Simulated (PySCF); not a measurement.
# C₅H₆F₂: NMR shifts and electronic excitations at several levels of theory, part 2 of 2

PySCF 2.14.0. Atoms count from 0. Earlier steps stand in the parts before.

### 8 NMR shieldings: PBE0/cc-pVTZ

The job: settings as JSON, then the geometry in Å.

```
{"job": {"kind": "nmr", "xc": "PBE0", "basis": "cc-pVTZ", "pop": true}, "charge": 0, "multiplicity": 1}
C      2.045641    -0.289325    -1.293572
C      1.262302    -0.509056    -0.271602
C      0.473138    -0.728914     0.748369
C     -0.888271    -0.114836     0.926311
C     -1.348278     0.828739    -0.150976
F     -0.900984     0.533546     2.126863
F     -1.792073    -1.130080     1.049984
H      2.774024     0.528391    -1.283162
H      1.999038    -0.919176    -2.188113
H      0.781542    -1.401339     1.557667
H     -0.670736     1.689396    -0.216419
H     -2.357948     1.177189     0.103638
H     -1.373751     0.316752    -1.121234
```

With the program's defaults for keys left out, this is: GIAO PBE0/cc-pVTZ NMR shielding, non-relativistic, gas phase.

Standard output:

```text
coarse grid: 11328 points
cycle   1  E = -393.3990292016  dE =  8.759e-01  |g| = 7.469e-01  |ddm| = 7.205e+00
cycle   2  E = -393.3258404260  dE =  7.319e-02  |g| = 1.058e+00  |ddm| = 2.212e+00
cycle   3  E = -393.4936918194  dE = -1.679e-01  |g| = 9.869e-02  |ddm| = 1.257e+00
cycle   4  E = -393.4955767635  dE = -1.885e-03  |g| = 4.199e-02  |ddm| = 2.143e-01
cycle   5  E = -393.4959527810  dE = -3.760e-04  |g| = 1.617e-02  |ddm| = 7.703e-02
cycle   6  E = -393.4960169895  dE = -6.421e-05  |g| = 2.634e-03  |ddm| = 2.702e-02
cycle   7  E = -393.4960186269  dE = -1.637e-06  |g| = 6.518e-04  |ddm| = 4.881e-03
final grid: 111480 points
cycle   8  E = -393.4908744660  dE = -8.578e-05  |g| = 8.010e-03  |ddm| = 1.241e-01
cycle   9  E = -393.4908674108  dE =  7.055e-06  |g| = 1.044e-02  |ddm| = 2.644e-02
cycle  10  E = -393.4908874020  dE = -1.999e-05  |g| = 1.257e-03  |ddm| = 1.339e-02
cycle  11  E = -393.4908876406  dE = -2.385e-07  |g| = 3.453e-04  |ddm| = 2.218e-03
cycle  12  E = -393.4908876614  dE = -2.085e-08  |g| = 1.522e-04  |ddm| = 6.582e-04
cycle  13  E = -393.4908876673  dE = -5.881e-09  |g| = 3.002e-05  |ddm| = 2.639e-04
cycle  14  E = -393.4908876675  dE = -2.090e-10  |g| = 7.402e-06  |ddm| = 5.575e-05
converged SCF energy = -393.4908876675

GIAO shielding tensors (ppm)
atom      isotropic    diamagn.    paramagn.     s11        s22        s33       span
  0 C      106.387     258.265    -151.879     15.472    130.546    173.142    157.670
  1 C      -31.840     262.942    -294.782    -54.509    -44.244      3.233     57.742
  2 C       91.355     252.326    -160.972     14.220    115.250    144.593    130.373
  3 C       64.171     238.565    -174.394     50.083     58.192     84.239     34.156
  4 C      164.370     248.067     -83.697    150.470    156.856    185.783     35.313
  5 F      278.751     470.663    -191.912    177.357    326.147    332.750    155.394
  6 F      278.094     470.628    -192.533    177.480    324.475    332.328    154.849
  7 H       26.159      30.607      -4.448     24.459     24.650     29.367      4.908
  8 H       26.152      30.595      -4.443     24.460     24.645     29.350      4.890
  9 H       25.620      29.902      -4.282     23.632     25.319     27.909      4.277
 10 H       29.769      31.113      -1.344     26.334     28.262     34.711      8.377
 11 H       29.701      29.564       0.137     26.571     27.913     34.619      8.047
 12 H       29.724      31.178      -1.454     26.175     28.398     34.598      8.422
```

It took 47 s on 1 thread of Arm Neoverse V1, shared host; peak memory 1.1 GiB.

In short: δ C1 219.1, C3 123.1, C2 95.9, C0 80.9, H9 5.67, H7 5.14 ppm (means over like atoms).

### 9 Nuclear shieldings: PBE0/aug-cc-pVDZ

Settings changed since step 8:

```diff
@@ -1,2 +1,2 @@
-{"job": {"kind": "nmr", "xc": "PBE0", "basis": "cc-pVTZ", "pop": true}, "charge": 0, "multiplicity": 1}
+{"job": {"kind": "nmr", "xc": "PBE0", "basis": "aug-cc-pVDZ", "pop": true}, "charge": 0, "multiplicity": 1}
 C      2.045641    -0.289325    -1.293572
```

Method: GIAO PBE0/aug-cc-pVDZ NMR shielding, non-relativistic, gas phase.

Standard output:

```text
coarse grid: 11328 points
cycle   1  E = -393.3013210983  dE =  9.104e-01  |g| = 6.797e-01  |ddm| = 1.029e+01
cycle   2  E = -393.2380760138  dE =  6.325e-02  |g| = 9.483e-01  |ddm| = 2.738e+00
cycle   3  E = -393.3872299603  dE = -1.492e-01  |g| = 9.348e-02  |ddm| = 1.486e+00
cycle   4  E = -393.3890829733  dE = -1.853e-03  |g| = 3.245e-02  |ddm| = 2.671e-01
cycle   5  E = -393.3893102542  dE = -2.273e-04  |g| = 1.415e-02  |ddm| = 8.794e-02
cycle   6  E = -393.3893620810  dE = -5.183e-05  |g| = 2.489e-03  |ddm| = 3.375e-02
cycle   7  E = -393.3893636806  dE = -1.600e-06  |g| = 5.141e-04  |ddm| = 6.184e-03
final grid: 111480 points
cycle   8  E = -393.3983395970  dE = -3.509e-05  |g| = 7.986e-03  |ddm| = 2.149e-01
cycle   9  E = -393.3983308834  dE =  8.714e-06  |g| = 1.078e-02  |ddm| = 4.510e-02
cycle  10  E = -393.3983541744  dE = -2.329e-05  |g| = 1.221e-03  |ddm| = 1.955e-02
cycle  11  E = -393.3983544687  dE = -2.943e-07  |g| = 2.586e-04  |ddm| = 2.959e-03
cycle  12  E = -393.3983544807  dE = -1.203e-08  |g| = 1.388e-04  |ddm| = 8.496e-04
cycle  13  E = -393.3983544858  dE = -5.081e-09  |g| = 2.216e-05  |ddm| = 3.229e-04
cycle  14  E = -393.3983544859  dE = -1.130e-10  |g| = 6.777e-06  |ddm| = 7.468e-05
converged SCF energy = -393.3983544859

GIAO shielding tensors (ppm)
atom      isotropic    diamagn.    paramagn.     s11        s22        s33       span
  0 C      117.361     234.383    -117.022     30.466    139.423    182.193    151.726
  1 C      -12.339     296.932    -309.271    -32.415    -21.485     16.882     49.297
  2 C      102.551     206.656    -104.105     30.154    123.712    153.788    123.634
  3 C       76.716     227.418    -150.702     63.223     70.832     96.092     32.868
  4 C      173.017     239.112     -66.095    160.534    166.312    192.206     31.672
  5 F      288.439     485.630    -197.191    190.899    334.870    339.546    148.647
  6 F      287.807     485.453    -197.646    190.933    332.866    339.622    148.688
  7 H       26.162      33.815      -7.652     24.376     24.760     29.351      4.975
  8 H       26.156      33.808      -7.652     24.377     24.757     29.334      4.958
  9 H       25.655      30.944      -5.289     23.584     25.446     27.935      4.351
 10 H       29.803      29.683       0.120     26.432     28.293     34.685      8.253
 11 H       29.753      24.914       4.839     26.665     27.982     34.612      7.948
 12 H       29.761      29.867      -0.105     26.282     28.429     34.573      8.291
```

Run time: 41 s. Hardware: 1 thread of Arm Neoverse V1, shared host; peak memory 0.91 GiB.

This run: δ C1 207.5, C3 118.4, C2 92.6, C0 77.8, H9 5.74, H7 5.24 ppm (means over like atoms).

### 10 Shielding tensors: PBE0/IGLO-III

Settings changed since step 9:

```diff
@@ -1,2 +1,2 @@
-{"job": {"kind": "nmr", "xc": "PBE0", "basis": "aug-cc-pVDZ", "pop": true}, "charge": 0, "multiplicity": 1}
+{"job": {"kind": "nmr", "xc": "PBE0", "basis": "IGLO-III", "pop": true}, "charge": 0, "multiplicity": 1}
 C      2.045641    -0.289325    -1.293572
```

Level: GIAO PBE0/IGLO-III NMR shielding, non-relativistic, gas phase.

Standard output:

```text
coarse grid: 11328 points
cycle   1  E = -393.4113489573  dE =  8.839e-01  |g| = 7.498e-01  |ddm| = 2.426e+00
cycle   2  E = -393.3339182461  dE =  7.743e-02  |g| = 1.073e+00  |ddm| = 7.380e-01
cycle   3  E = -393.5065770676  dE = -1.727e-01  |g| = 9.965e-02  |ddm| = 4.066e-01
cycle   4  E = -393.5083835700  dE = -1.807e-03  |g| = 4.528e-02  |ddm| = 7.119e-02
cycle   5  E = -393.5088247642  dE = -4.412e-04  |g| = 1.609e-02  |ddm| = 2.573e-02
cycle   6  E = -393.5088878297  dE = -6.307e-05  |g| = 2.822e-03  |ddm| = 8.427e-03
cycle   7  E = -393.5088897248  dE = -1.895e-06  |g| = 6.828e-04  |ddm| = 1.794e-03
final grid: 111480 points
cycle   8  E = -393.5143457125  dE = -1.088e-04  |g| = 7.608e-03  |ddm| = 6.280e-02
cycle   9  E = -393.5143397145  dE =  5.998e-06  |g| = 9.722e-03  |ddm| = 8.774e-03
cycle  10  E = -393.5143575082  dE = -1.779e-05  |g| = 1.319e-03  |ddm| = 4.227e-03
cycle  11  E = -393.5143577601  dE = -2.518e-07  |g| = 3.998e-04  |ddm| = 7.226e-04
cycle  12  E = -393.5143577875  dE = -2.742e-08  |g| = 1.635e-04  |ddm| = 2.339e-04
cycle  13  E = -393.5143577941  dE = -6.571e-09  |g| = 3.284e-05  |ddm| = 9.594e-05
cycle  14  E = -393.5143577943  dE = -2.509e-10  |g| = 7.007e-06  |ddm| = 2.028e-05
converged SCF energy = -393.5143577943

GIAO shielding tensors (ppm)
atom      isotropic    diamagn.    paramagn.     s11        s22        s33       span
  0 C       99.925     253.627    -153.701      6.056    124.920    168.801    162.745
  1 C      -41.564     265.836    -307.400    -64.316    -53.238     -7.140     57.176
  2 C       84.332     252.417    -168.085      5.046    108.634    139.316    134.270
  3 C       57.695     245.224    -187.529     43.230     52.101     77.755     34.525
  4 C      160.166     253.827     -93.661    145.701    152.453    182.345     36.644
  5 F      272.631     463.256    -190.625    168.398    322.534    326.959    158.561
  6 F      271.964     463.360    -191.396    168.469    320.489    326.934    158.465
  7 H       26.183      30.126      -3.943     24.485     24.691     29.373      4.888
  8 H       26.176      30.113      -3.936     24.485     24.688     29.357      4.872
  9 H       25.640      29.405      -3.765     23.568     25.384     27.968      4.400
 10 H       29.827      32.052      -2.226     26.422     28.287     34.771      8.349
 11 H       29.768      28.496       1.272     26.555     28.104     34.647      8.092
 12 H       29.785      32.196      -2.410     26.272     28.423     34.661      8.388
```

Wall time 75 s (1 thread of Arm Neoverse V1, shared host); peak memory 1.1 GiB.

Key values: δ C1 225.3, C3 126.1, C2 99.4, C0 83.8, H9 5.73, H7 5.19 ppm (means over like atoms).

### 11 Nuclear shieldings: PBE0/pcSseg-0

Settings changed since step 10:

```diff
@@ -1,2 +1,2 @@
-{"job": {"kind": "nmr", "xc": "PBE0", "basis": "IGLO-III", "pop": true}, "charge": 0, "multiplicity": 1}
+{"job": {"kind": "nmr", "xc": "PBE0", "basis": "pcSseg-0", "pop": true}, "charge": 0, "multiplicity": 1}
 C      2.045641    -0.289325    -1.293572
```

Method: GIAO PBE0/pcSseg-0 NMR shielding, non-relativistic, gas phase.

Standard output:

```text
coarse grid: 11328 points
cycle   1  E = -392.4302087467  dE =  8.577e-01  |g| = 6.720e-01  |ddm| = 3.743e+00
cycle   2  E = -392.3622036044  dE =  6.801e-02  |g| = 9.678e-01  |ddm| = 1.463e+00
cycle   3  E = -392.5208680509  dE = -1.587e-01  |g| = 6.398e-02  |ddm| = 7.935e-01
cycle   4  E = -392.5216946378  dE = -8.266e-04  |g| = 3.320e-02  |ddm| = 1.021e-01
cycle   5  E = -392.5219571851  dE = -2.625e-04  |g| = 1.066e-02  |ddm| = 3.932e-02
cycle   6  E = -392.5219858951  dE = -2.871e-05  |g| = 1.393e-03  |ddm| = 1.167e-02
cycle   7  E = -392.5219863787  dE = -4.836e-07  |g| = 3.884e-04  |ddm| = 2.193e-03
final grid: 111480 points
cycle   8  E = -392.4548485522  dE = -2.296e-05  |g| = 4.071e-03  |ddm| = 2.279e-02
cycle   9  E = -392.4548492620  dE = -7.097e-07  |g| = 3.745e-03  |ddm| = 8.277e-03
cycle  10  E = -392.4548527033  dE = -3.441e-06  |g| = 6.444e-04  |ddm| = 4.073e-03
cycle  11  E = -392.4548527681  dE = -6.477e-08  |g| = 1.166e-04  |ddm| = 5.862e-04
cycle  12  E = -392.4548527699  dE = -1.813e-09  |g| = 6.457e-05  |ddm| = 1.566e-04
cycle  13  E = -392.4548527709  dE = -1.035e-09  |g| = 1.204e-05  |ddm| = 7.512e-05
cycle  14  E = -392.4548527710  dE = -2.922e-11  |g| = 3.811e-06  |ddm| = 1.525e-05
converged SCF energy = -392.4548527710

GIAO shielding tensors (ppm)
atom      isotropic    diamagn.    paramagn.     s11        s22        s33       span
  0 C      104.144     256.787    -152.644      7.974    127.376    177.081    169.108
  1 C      -34.290     282.229    -316.519    -52.655    -49.239     -0.977     51.677
  2 C       91.783     257.093    -165.310     12.041    114.857    148.451    136.410
  3 C       59.043     253.746    -194.703     44.327     49.385     83.418     39.091
  4 C      165.187     248.851     -83.664    147.730    157.225    190.607     42.877
  5 F      289.814     472.000    -182.185    194.934    303.606    370.902    175.969
  6 F      289.501     472.012    -182.511    195.378    303.034    370.092    174.715
  7 H       27.457      28.381      -0.923     25.581     25.971     30.821      5.239
  8 H       27.454      28.372      -0.918     25.586     25.972     30.804      5.217
  9 H       27.218      27.303      -0.085     24.803     27.326     29.523      4.720
 10 H       30.832      30.329       0.503     27.359     29.027     36.112      8.752
 11 H       30.677      29.497       1.180     27.389     28.679     35.964      8.575
 12 H       30.797      30.387       0.410     27.197     29.182     36.010      8.813
```

It took 7.1 s on 1 thread of Arm Neoverse V1, shared host; peak memory 0.49 GiB.

Key values: δ C1 227.8, C3 134.5, C2 101.7, C0 89.4, H9 5.61, H7 5.38 ppm (means over like atoms).

### 12 TDDFT and polarisability: HF/def2-SVPD

Settings changed since step 11:

```diff
@@ -1,2 +1,2 @@
-{"job": {"kind": "nmr", "xc": "PBE0", "basis": "pcSseg-0", "pop": true}, "charge": 0, "multiplicity": 1}
+{"job": {"kind": "uv", "xc": "HF", "basis": "def2-SVPD", "ip": true}, "charge": 0, "multiplicity": 1}
 C      2.045641    -0.289325    -1.293572
```

With the program's defaults for keys left out, this is: TDDFT HF/def2-SVPD, vertical, gas phase, core orbitals frozen in the response.

Standard output:

```text
final grid: 111480 points
cycle   1  E = -391.2200676528  dE =  1.325e+00  |g| = 7.786e-01  |ddm| = 5.347e+00
cycle   2  E = -391.3358776820  dE = -1.158e-01  |g| = 4.423e-01  |ddm| = 1.545e+00
cycle   3  E = -391.3707702707  dE = -3.489e-02  |g| = 7.909e-02  |ddm| = 6.624e-01
cycle   4  E = -391.3729334042  dE = -2.163e-03  |g| = 1.983e-02  |ddm| = 2.191e-01
cycle   5  E = -391.3730696481  dE = -1.362e-04  |g| = 5.193e-03  |ddm| = 6.029e-02
cycle   6  E = -391.3730831505  dE = -1.350e-05  |g| = 1.788e-03  |ddm| = 2.336e-02
cycle   7  E = -391.3730852986  dE = -2.148e-06  |g| = 6.981e-04  |ddm| = 8.668e-03
cycle   8  E = -391.3730856007  dE = -3.021e-07  |g| = 2.007e-04  |ddm| = 3.168e-03
cycle   9  E = -391.3730856341  dE = -3.343e-08  |g| = 5.508e-05  |ddm| = 1.096e-03
cycle  10  E = -391.3730856361  dE = -1.935e-09  |g| = 1.490e-05  |ddm| = 3.227e-04
cycle  11  E = -391.3730856362  dE = -1.367e-10  |g| = 5.637e-06  |ddm| = 9.437e-05
converged SCF energy = -391.3730856362

Static polarisability (au): isotropic 62.123, principal 47.106 51.230 88.033

Singlet excitations
state   eV       nm        f      main configurations
  1   6.3039    196.7   0.00019   H-1->L+3 0.41, H->L+2 0.16, H->L+1 0.15
  2   6.6404    186.7   0.00001   H-1->L+3 0.46, H->L+2 0.15, H->L+1 0.14
  3   7.8462    158.0   0.21886   H-1->L+1 0.27, H-1->L+2 0.26, H-1->L+4 0.26
  4   7.9501    156.0   1.01461   H->L+3 0.76
  5   8.1728    151.7   0.05977   H-1->L 0.81
  6   8.4125    147.4   0.02193   H->L 0.74, H->L+4 0.15
  7   9.7381    127.3   0.00468   H-1->L+4 0.39, H-1->L+2 0.39, H-1->L+5 0.13
  8   9.7907    126.6   0.01854   H->L+6 0.30, H->L+4 0.27, H->L+2 0.22
  9  10.3325    120.0   0.03525   H->L+2 0.37, H->L+1 0.37, H->L+6 0.14
 10  10.4370    118.8   0.05604   H-1->L+1 0.45, H-1->L+6 0.16, H-1->L+4 0.13

Triplet excitations (Tamm-Dancoff, eV): 3.8892 4.2912 5.9647 6.1487
Vertical ionisation energy (delta-SCF) = 9.1287 eV
```

It took 38 s on 1 thread of Arm Neoverse V1, shared host; peak memory 0.73 GiB.

Frontier orbitals and where they lie:

| orbital | eV | atoms |
| --- | --- | --- |
| HOMO−3 | -15.23 | C4 42 %, H11 17 %, H12 10 % |
| HOMO−2 | -14.32 | C4 24 %, C3 21 %, C2 13 % |
| HOMO−1 | -10.90 | C0 40 %, C1 36 %, C2 8 % |
| HOMO | -10.87 | C2 40 %, C1 34 %, C0 8 % |
| LUMO | 2.42 | C0 32 %, C1 12 %, C4 10 % |
| LUMO+1 | 3.20 | C4 22 %, C1 10 %, C0 10 % |
| LUMO+2 | 3.29 | C0 20 %, C2 12 %, H9 12 % |

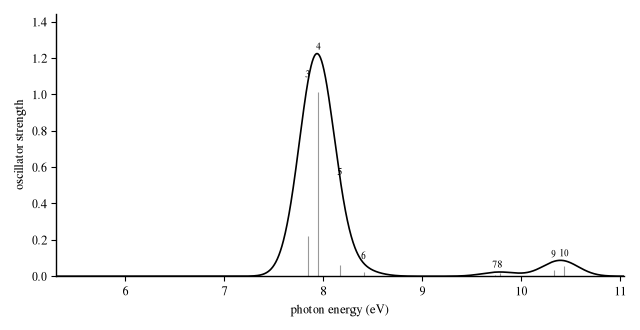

Absorption spectrum from the 10 singlet states computed; above the last one it falls off for lack of states. Lines are broadened to a width of 0.40 eV (Gaussian).

Further results of this job:

| property | computed |
| --- | --- |
| dipole moment (D) | 3.05 |
| polarisability (Å³) | 9.21 |
| HOMO–LUMO gap (eV) | 13.29 |
| −ε(HOMO) (eV) | 10.87 |

### 13 Run by run: NMR shifts

Shifts (ppm) of some atoms, chosen among heavy atoms and hydrogens apart, means over like atoms, with basis size and wall time:

| run | C1 | C3 | C2 | C0 | H7 | H10 | F5 | functions | time |
| --- | --- | --- | --- | --- | --- | --- | --- | --- | --- |
| PBE0/6-31G* | 200.6 | 116.5 | 89.7 | 76.6 | 4.85 | 1.46 | -102.3 | 110 | 9.3 s |
| PBE0/6-311+G(2d,p) | 219.0 | 121.4 | 96.2 | 81.3 | 5.14 | 1.56 | -100.0 | 225 | 30 s |
| PBE0/def2-SVP | 208.6 | 119.8 | 92.1 | 78.5 | 4.98 | 1.45 | -87.3 | 128 | 12 s |
| PBE0/def2-TZVP | 220.5 | 124.6 | 96.7 | 81.6 | 5.14 | 1.56 | -96.4 | 253 | 39 s |
| PBE0/cc-pVDZ | 207.9 | 119.8 | 93.3 | 78.5 | 5.01 | 1.42 | -97.4 | 128 | 13 s |
| PBE0/cc-pVTZ | 219.1 | 123.1 | 95.9 | 80.9 | 5.14 | 1.56 | -95.8 | 294 | 47 s |
| PBE0/aug-cc-pVDZ | 207.5 | 118.4 | 92.6 | 77.8 | 5.24 | 1.62 | -94.0 | 215 | 41 s |
| PBE0/IGLO-III | 225.3 | 126.1 | 99.4 | 83.8 | 5.19 | 1.58 | -97.7 | 305 | 75 s |
| PBE0/pcSseg-0 | 227.8 | 134.5 | 101.7 | 89.4 | 5.38 | 2.06 | -111.3 | 75 | 7.1 s |

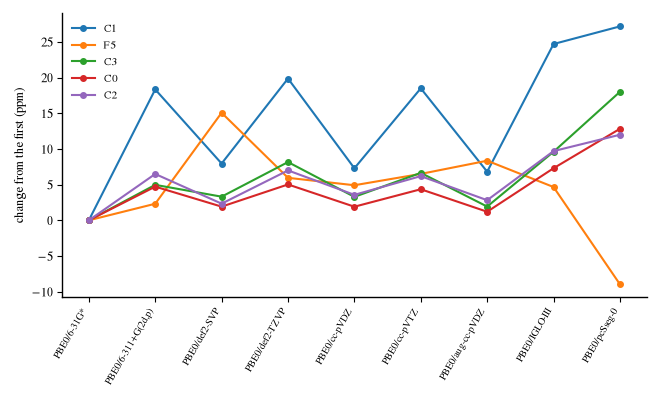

How five of the tabulated atoms move from run to run.

### 14 Outcome

This closing draws on all 2 parts.

| quantity | value |
| --- | --- |
| rotational constants (main isotopes) | 4.85, 1.62, 1.58 GHz |
| 13C shifts against TMS (PBE0/6-31G*) | 200.6, 116.5, 89.7, 76.6, 23.1 ppm |
| 1H shifts against TMS (PBE0/6-31G*, means over atoms taken as alike) | 5.43, 4.85, 1.46 ppm |
| 19F shifts against CFCl3 (PBE0/6-31G*, means over atoms taken as alike) | -102.3 ppm |
| lowest singlet (HF/def2-SVPD) | 6.30 eV (197 nm), f = 0.000 |
| brightest single state of those computed | state 4, 7.95 eV, f = 1.015 |
| lowest triplet | 3.89 eV |
| range of the shift of C1 | 200.6 to 227.8 ppm |

In words: Single values in the summary come from the first sound run of each kind (PBE0/6-31G*; HF/def2-SVPD), which need not be the best level. The start of the PBE0/def2-SVP relaxation was shaken at random by about 0.01 Å, so part of the energy gained, and of the first lengths quoted, undoes that. Over 11 steps the energy fell by 0.152 eV; of the close pairs, C0–H8 changed most, 1.046 to 1.095 Å. The lowest singlet, at 6.30 eV, is HOMO−1→LUMO+3 0.41, HOMO→LUMO+2 0.16 and is dark; of the 10 states computed, the strongest absorption comes from state 4 at 7.95 eV. The lowest triplet lies 2.41 eV below the lowest singlet (triplets in Tamm-Dancoff, singlets in full TDDFT). Across the 9 runs the shift of C1 moves most, between 200.6 (PBE0/6-31G*) and 227.8 ppm (PBE0/pcSseg-0).
